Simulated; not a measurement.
# Al, 1 atoms: a single-point run with RPA energy on CPU cores

The task is a converged self-consistent solution for Al in a cell of 1 atom, followed by RPA energy. How long does it take, and what comes out?

Program: development build. Level of theory: DFT, PBE, norm-conserving potentials, task scf. These are calculated values, not measurements.

## 1. The system as given

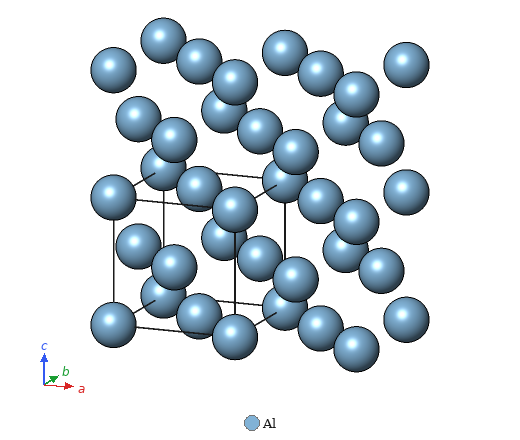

Start, viewed slightly off an axis; aluminium light blue. 2×1×2 cells are drawn. Atoms on the faces are drawn again on the opposite ones. The cell drawn here is the conventional one.

Coordinates:

```
Al
1.0
     0.00000    2.02300    2.02300
     2.02300    0.00000    2.02300
     2.02300    2.02300    0.00000
Al
1
Direct
  0.00000 0.00000 0.00000
```

## 2. Running it

Contents of input.yaml:

```yaml
crystal:
  lattice:
    - [0, 2.023, 2.023]
    - [2.023, 0, 2.023]
    - [2.023, 2.023, 0]
  atoms:
    - { symbol: Al, position: [0, 0, 0] }
basis:
  ecutwfc: "560 eV"
  precision: f64
  ecutrho_ratio: 4
kpoints:
  mp_grid: { grid: [8, 8, 8], shift: [0, 0, 0] }
hamiltonian:
  xc: pbe
  pseudopotentials: { kind: nc, accuracy: standard }
scf:
  occupations: { method: fermi_dirac, width: "0.1 eV" }
  convergence: { dr2_threshold: "1e-8 eV" }
output:
  rpa_energy:
    n_bands: 60
    ecut_chi_ladder: ["150 eV", "175 eV", "200 eV"]
    long_wavelength: mesh_fit
```

On the command line:

```
> dft run input.yaml --threads 8 --backend cpu --pin auto --events-out ev
```

The run wrote its events to ev, one JSON record a line, each with the seconds since the start. Shown abridged and rounded, without the events on hardware, phases and memory, routine notices, empty fields, tables of k points and occupations, and bookkeeping fields. The stream was stored slimmed: long arrays are kept only as their count, sum of squares and largest size, and of events that repeat many times not all were kept.

ev:

```text
{"event":"step_started","wall_s":0.089,"data":{"kind":"scf"}}
{"event":"scf_started","wall_s":0.102,"data":{"index":0,"role":"production"}}
{"event":"scf_iter","wall_s":0.115,"data":{"iter":1,"output_side_evaluated":false,"harris_foulkes_ev":-63.086915,"e_count_term_ev":0.0,"delta":0.02203,"dr2_ev":0.07897,"dr2_onsite_gated":false,"dr2_pauli_tau_gated":false,"ethr_ev":0.00262,"mixer_reset":false}}
{"event":"scf_iter","wall_s":0.120,"data":{"iter":2,"output_side_evaluated":false,"harris_foulkes_ev":-63.071094,"e_count_term_ev":0.0,"abs_delta_harris_foulkes_plus_count_term_ev":0.01582,"delta":0.01055,"dr2_ev":0.01787,"dr2_onsite_gated":false,"dr2_pauli_tau_gated":false,"band_drift_ev":0.02962,"ethr_ev":0.00262,"mixer_reset":false}}
{"event":"scf_iter","wall_s":0.127,"data":{"iter":3,"output_side_evaluated":false,"harris_foulkes_ev":-63.066462,"e_count_term_ev":0.0,"abs_delta_harris_foulkes_plus_count_term_ev":0.004631,"delta":0.0001768,"dr2_ev":5.542e-06,"dr2_onsite_gated":false,"dr2_pauli_tau_gated":false,"band_drift_ev":0.02004,"ethr_ev":1.551e-07,"mixer_reset":false,"period2_ratio":1.994672}}
{"event":"scf_iter","wall_s":0.130,"data":{"iter":4,"output_side_evaluated":false,"harris_foulkes_ev":-63.066462,"e_count_term_ev":0.0,"abs_delta_harris_foulkes_plus_count_term_ev":8.756e-07,"delta":2.156e-05,"dr2_ev":6.367e-08,"dr2_onsite_gated":false,"dr2_pauli_tau_gated":false,"band_drift_ev":0.0004594,"ethr_ev":1.551e-07,"mixer_reset":false,"period2_ratio":0.992188}}
{"event":"scf_iter","wall_s":0.156,"data":{"iter":5,"free_energy_ev":-63.066462,"output_side_evaluated":true,"harris_foulkes_ev":-63.066462,"e_count_term_ev":0.0,"abs_delta_harris_foulkes_plus_count_term_ev":1.057e-08,"delta":1.512e-06,"dr2_ev":2.121e-10,"dr2_onsite_gated":false,"dr2_pauli_tau_gated":false,"band_drift_ev":2.008e-05,"ethr_ev":2.122e-09,"mixer_reset":false}}
{"event":"scf_done","wall_s":0.156,"data":{"n_iterations":5,"n_hpsi":5382,"n_hpsi_bands":2806,"free_energy_ev":-63.066462,"lagrangian_ev":-63.066462,"components":{"e_band":10.441979,"e_kinetic":23.218975,"e_local":6.277386,"e_nonlocal":10.230833,"e_hartree":0.103348,"e_xc":-29.456147,"e_vxc":-29.491913,"e_exx":0.0,"e_hubbard":0.0,"e_vhub":0.0,"e_paw":0.0,"e_vpaw":0.0,"e_vtau":0.0,"e_constraint_dc":0.0,"e_ewald":-73.428509,"e_disp":0.0,"e_smearing":-0.01235,"e_veff_alias":0.0,"e_penalty":0.0},"n_electrons":3.0,"fermi_energy_ev":7.859589,"magnetization_mub":0.0,"absolute_magnetization_mub":0.0,"missing_band_search":"by_band_table","post_processed":false,"stopped_at_budget":false,"ns_held":false,"mixing_algorithm":"MSR1","dielectric_reading":{"why":"too_few_readings"}}}
{"event":"nscf","wall_s":0.169,"data":{"n_k":29,"n_bands":65,"n_guard_bands":5,"n_alloc":8,"k_batch":1}}
{"event":"screening_qpoint","wall_s":2.055,"data":{"pass":"rpa_energy","iq":1,"n_done":0,"n_q":29}}
{"event":"screening_qpoint","wall_s":2.139,"data":{"pass":"rpa_energy","iq":2,"n_done":1,"n_q":29}}
{"event":"screening_qpoint","wall_s":2.359,"data":{"pass":"rpa_energy","iq":3,"n_done":2,"n_q":29}}
{"event":"screening_qpoint","wall_s":2.573,"data":{"pass":"rpa_energy","iq":4,"n_done":3,"n_q":29}}
{"event":"screening_qpoint","wall_s":2.787,"data":{"pass":"rpa_energy","iq":5,"n_done":4,"n_q":29}}
{"event":"screening_qpoint","wall_s":2.915,"data":{"pass":"rpa_energy","iq":6,"n_done":5,"n_q":29}}
{"event":"screening_qpoint","wall_s":3.103,"data":{"pass":"rpa_energy","iq":7,"n_done":6,"n_q":29}}
{"event":"screening_qpoint","wall_s":3.589,"data":{"pass":"rpa_energy","iq":8,"n_done":7,"n_q":29}}
{"event":"screening_qpoint","wall_s":4.079,"data":{"pass":"rpa_energy","iq":9,"n_done":8,"n_q":29}}
{"event":"screening_qpoint","wall_s":4.562,"data":{"pass":"rpa_energy","iq":10,"n_done":9,"n_q":29}}
{"event":"screening_qpoint","wall_s":5.041,"data":{"pass":"rpa_energy","iq":11,"n_done":10,"n_q":29}}
{"event":"screening_qpoint","wall_s":5.515,"data":{"pass":"rpa_energy","iq":12,"n_done":11,"n_q":29}}
{"event":"screening_qpoint","wall_s":5.802,"data":{"pass":"rpa_energy","iq":13,"n_done":12,"n_q":29}}
{"event":"screening_qpoint","wall_s":5.984,"data":{"pass":"rpa_energy","iq":14,"n_done":13,"n_q":29}}
{"event":"screening_qpoint","wall_s":6.460,"data":{"pass":"rpa_energy","iq":15,"n_done":14,"n_q":29}}
{"event":"screening_qpoint","wall_s":6.944,"data":{"pass":"rpa_energy","iq":16,"n_done":15,"n_q":29}}
{"event":"screening_qpoint","wall_s":7.418,"data":{"pass":"rpa_energy","iq":17,"n_done":16,"n_q":29}}
{"event":"screening_qpoint","wall_s":7.701,"data":{"pass":"rpa_energy","iq":18,"n_done":17,"n_q":29}}
{"event":"screening_qpoint","wall_s":7.890,"data":{"pass":"rpa_energy","iq":19,"n_done":18,"n_q":29}}
{"event":"screening_qpoint","wall_s":8.368,"data":{"pass":"rpa_energy","iq":20,"n_done":19,"n_q":29}}
{"event":"screening_qpoint","wall_s":8.643,"data":{"pass":"rpa_energy","iq":21,"n_done":20,"n_q":29}}
{"event":"screening_qpoint","wall_s":8.762,"data":{"pass":"rpa_energy","iq":22,"n_done":21,"n_q":29}}
{"event":"screening_qpoint","wall_s":9.234,"data":{"pass":"rpa_energy","iq":23,"n_done":22,"n_q":29}}
{"event":"screening_qpoint","wall_s":10.047,"data":{"pass":"rpa_energy","iq":24,"n_done":23,"n_q":29}}
{"event":"screening_qpoint","wall_s":10.486,"data":{"pass":"rpa_energy","iq":25,"n_done":24,"n_q":29}}
{"event":"screening_qpoint","wall_s":10.971,"data":{"pass":"rpa_energy","iq":26,"n_done":25,"n_q":29}}
{"event":"screening_qpoint","wall_s":11.787,"data":{"pass":"rpa_energy","iq":27,"n_done":26,"n_q":29}}
{"event":"screening_qpoint","wall_s":12.277,"data":{"pass":"rpa_energy","iq":28,"n_done":27,"n_q":29}}
{"event":"screening_qpoint","wall_s":12.555,"data":{"pass":"rpa_energy","iq":29,"n_done":28,"n_q":29}}
{"event":"rpa_energy","wall_s":12.729,"data":{"e_x_ev":-18.266095,"e_kinetic_ev":23.218968,"e_ion_electron_ev":16.508225,"e_hartree_ev":0.103349,"e_ion_ion_ev":-73.428509,"e_xc_own_core_ev":-29.456147,"e_xc_valence_only_ev":-21.80436,"e_exx_core_valence_xc_dropped_ev":-51.864062,"e_exx_core_valence_xc_semilocal_ev":-59.515849,"e_c_ev":-5.054507,"e_c_stderr_ev":0.0003231,"e_rpa_core_valence_xc_dropped_ev":-56.91857,"e_rpa_core_valence_xc_semilocal_ev":-64.570357,"rungs":[{"ecut_chi_ev":150.0,"mean_plane_waves":69.447266,"sphere_equivalent_cutoff_ev":150.538854,"e_c_ev":-4.965096},{"ecut_chi_ev":175.0,"mean_plane_waves":86.716797,"sphere_equivalent_cutoff_ev":174.561041,"e_c_ev":-4.983006},{"ecut_chi_ev":200.0,"mean_plane_waves":106.080078,"sphere_equivalent_cutoff_ev":199.664594,"e_c_ev":-4.99595}],"structure_factors":{"n":28,"first":[{"iq":1,"star_size":8,"wave_vector_fractional":[0.0,0.0,0.125],"wave_vector_cartesian_inv_ang":[0.194117,0.194117,-0.194117],"wavenumber_inv_ang":0.336221,"independent_particle_structure_factor":0.139979,"truncated_independent_particle_structure_factor":0.139952,"independent_particle_sum_rule_error":-6.3e-05,"frequency_nodes_ev":[0.0,0.629198,1.315,2.404386,4.503051,8.536666,16.237373,30.912225,58.871866,112.197658,214.366005,413.684524,831.391145,2009.300573],"frequency_weights_ev":[0.314159,0.633467,0.798748,1.479621,2.863681,5.480407,10.449802,19.908584,37.938815,72.437189,139.39245,276.645053,619.514685,2270.235589],"dielectric_head":[40.467839,32.313897,24.025693,15.893581,8.320042,3.704444,1.837607,1.241723,1.068252,1.019108,1.005292,1.001429,1.000355,1.000061],"by_rung":[{"rpa_structure_factor":0.02583,"inverse_dielectric_head":[0.02487,0.03111,0.04184,0.06325,0.120738,0.270763,0.544939,0.805638,0.936168,0.981258,0.994736,0.998573,0.999645,0.999939]},{"rpa_structure_factor":0.02583,"inverse_dielectric_head":[0.02487,0.03111,0.04184,0.06325,0.120739,0.270764,0.544939,0.805638,0.936168,0.981258,0.994736,0.998573,0.999645,0.999939]},{"rpa_structure_factor":0.02583,"inverse_dielectric_head":[0.02487,0.03111,0.04184,0.06325,0.120739,0.270764,0.544939,0.805638,0.936168,0.981258,0.994736,0.998573,0.999645,0.999939]}]}]},"n_stars_without_structure_factor":0,"electron_density_inv_ang3":0.181177,"n_bands":60,"n_bands_solved":65,"multiplets_cut":[{"spin":"up","ik":0,"bands_in_whole_multiplets":59,"multiplet_ends_at":61},{"spin":"up","ik":1,"bands_in_whole_multiplets":59,"multiplet_ends_at":61}],"thermal_filling":{"temperature_ev":0.1,"electrons":[3.0],"gamma_intraband_ev":-0.03522,"e_smearing_ev":-0.01235},"kmesh":[8,8,8],"kmesh_half_shift":[0,0,0],"n_q_irreducible":29,"screening_pairs":[6300,14848],"long_wavelength_term":{"energy_ev":0.01434,"mesh_fit":{"n_stars":4,"longest_wavenumber_inv_ang":0.643814}},"frequency_nodes":{"min_count":14,"max_count":14,"response_reach_ev":657.192942},"long_wavelength":"mesh_fit","exchange_singularity":"gygi_baldereschi","response_sphere":"centred_on_transfer","band_sum":"completed","frequency_rule":{"kind":"matsubara"},"screening_pair_density":{"ecutfock_ratio":4,"fft_box":[18,18,18]},"exchange_pair_density":{"ecutfock_ratio":4,"fft_box":[25,25,25]}}}
{"event":"finished","wall_s":12.730,"data":{"n_iterations":5,"converged":true,"free_energy_ev":-63.066462,"memory":{"peak_rss_gib":0.46759}}}
{"event":"step_finished","wall_s":12.734,"data":{"kind":"scf"}}
```

Wall time 13 s (8 threads of Arm Neoverse V2 (Grace), shared host); peak memory 0.91 GiB. 

## 3. Derived from the events

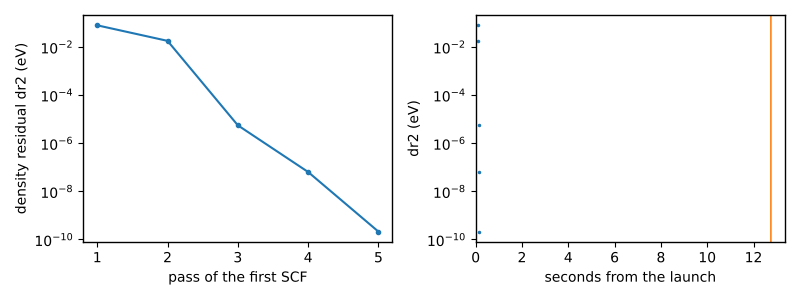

Density residual in the first SCF (left) and of all passes against time (right; orange lines mark finished steps).

The clock, by part of the run:

```csv
stage,seconds,share (%)
start-up,0.1,1
first SCF,0.054,0
all after it,13,99
```

RPA correlation energy by cutoff of the response:

| cutoff (eV) | mean plane waves | Ec (eV) |
| --- | --- | --- |
| 150 | 69 | -4.9651 |
| 175 | 87 | -4.9830 |
| 200 | 106 | -4.9959 |

## 4. Results

| quantity | value |
| --- | --- |
| time per pass of the first SCF | 0.011 s |
| free energy | -63.0665 eV (-63.0665 eV/atom) |
| electrons solved for | 3 |
| SCF passes in all | 5 |
| RPA correlation energy | -5.055 eV (-5.055 eV/atom) |
| exact exchange | -18.266 eV |
| wall time | 13 s (8 threads of Arm Neoverse V2 (Grace), shared host) |

What this shows: The largest share of the engine's clock (99 %) was the work after the first SCF (RPA energy). The reported correlation energy lies 0.059 eV from that at the highest cutoff, which shows how much the extrapolation supplies.
